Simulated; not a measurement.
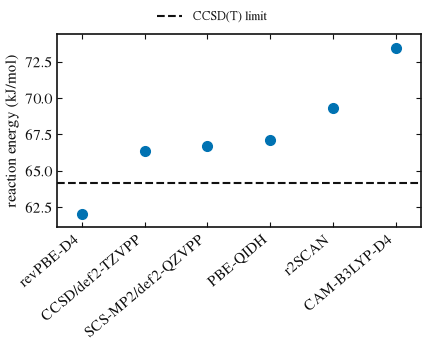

Electronic reaction energy of HfHOF₃ ([OH][Hf]([F])([F])[F]) + CH₅N (CN) → CH₄F₃HfN (C[NH][Hf]([F])([F])[F]) + H₂O (O) (SMILES in brackets) at several levels (functionals in def2-TZVPP unless a basis is named), isolated molecules at PBE0-D4 triple-zeta geometries, minima by their frequencies, no zero-point or thermal terms. The line is frozen-core CCSD(T) at the basis limit (MP2 extrapolated from triple and quadruple zeta, plus CCSD(T) less MP2 in a smaller set). PBE-QIDH holds a correlation term that converges slowly with the basis, so part of the distance to the limit is basis error. No dispersion term is added to PBE-QIDH and r2SCAN. The distance of CCSD/def2-TZVPP and SCS-MP2/def2-QZVPP to the limit includes basis error. Core potentials past Kr.

What range do the values span, the line included?

Answer. From 62.0 kJ/mol (revPBE-D4) to 73.4 kJ/mol (CAM-B3LYP-D4).

Give the values.

Answer.
```csv
level,kJ/mol,less CCSD(T) limit
revPBE-D4,62.0,−2.1
CCSD/def2-TZVPP,66.4,2.2
SCS-MP2/def2-QZVPP,66.7,2.6
PBE-QIDH,67.1,3.0
r2SCAN,69.3,5.2
CAM-B3LYP-D4,73.4,9.3
CCSD(T) limit,64.2,0.0
```

Note: outer-core shells are correlated without core-valence functions, which makes the correlated values less sure; spin-orbit coupling is left out, and with Hf it can shift these values.
